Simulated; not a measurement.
## KYSe2: single-point calculation

The run: single-point calculation of KYSe2 (R-3m, 4 atoms in the cell). Method and program: DFT, HSE06, plane waves, PAW.

The structure was built on a prototype by a generator; it need not be a known phase. The geometry comes from this level: r2SCAN. It belongs to a series of runs on one base structure; here: magnetization.initial_magnetization = 6.0.

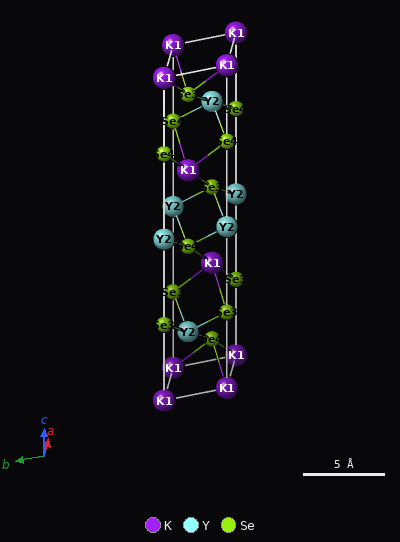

Figure 1. The structure (ball-and-stick view of the cell 3 times as large as that of the calculation, set on its symmetry axes, seen at an oblique angle; atoms are numbered from 1 in the order of the input). Near neighbours in the crystal (not all of them lie inside the picture): K has 6 Se at 3.30 Å; Y has 6 Se at 2.89 Å; Se has 3 K at 3.30 Å and 3 Y at 2.89 Å.

### Input file
```yaml
crystal:
  lattice:
    - [2.1001368361, 1.2125145677, 7.6103941307]
    - [-2.1001368361, 1.2125145677, 7.6103941307]
    - [0.0, -2.4250291354, 7.6103941307]
  atoms:
    - { symbol: K, position: [1.0, 0.0, 0.0] }
    - { symbol: "Y", position: [0.5, 0.5, 0.5] }
    - { symbol: Se, position: [0.2354262155, 0.2354262155, 0.2354262155] }
    - { symbol: Se, position: [0.7645737845, 0.7645737845, 0.7645737845] }
kpoints:
  mp_grid: { grid: [4, 4, 4] }
hamiltonian:
  xc: hse06
scf:
  occupations: { method: fixed }
  n_extra_bands: 5
  max_iter: 52
output:
  forces: true
  stress: true
  eigenvalues: true
magnetization:
  spin_polarized: true
  initial_magnetization: 6.0
```

Machine: 4 CPU threads, shared host.

Command:
```bash
dft run input.yaml --threads 4 --pin off --max-ram 3686MiB --backend cpu --events-out ev --progress --plain --runs-dir out
```

### The program's output
```
Error: inconsistent input (scf.occupations.method, magnetization): a σ = 0 step fill (method: fixed, or a smearing width below the step floor) with no hard lock on the total moment puts the same N_el/2 bands in each spin channel, which gives a total moment of zero, but the starting moments sum to +6.0000 μB; make the starting moments (crystal.atoms[].spin / magnetization.per_species / magnetization.initial_magnetization) sum to zero, or set magnetization.spin_locking.lock_magnetization: hard with an even integer magnetization.initial_magnetization, or use a smearing method with a finite width, such as fermi_dirac
```

### What the run reported

| quantity | value |
| --- | --- |
| outcome | refused by the program |
| space group (tolerance 0.01 Å) | R-3m (166) |

### Diagnosis

Settings chosen away from the usual ones: magnetization.initial_magnetization = 6.0. The program refused the input: “inconsistent input (scf.occupations.method, magnetization): a σ = 0 step fill (method: fixed, or a smearing width below the step floor) with no hard lock on the total moment puts the same N_el/2 bands in each spin channel, which gives a total moment of zero, but the starting moments sum to +6.0000 μB …”

Time and hardware: the run behind this (4 atoms in its input) lasted 0.61 s of wall time on 4 threads (processor not recorded). The program was a development build.
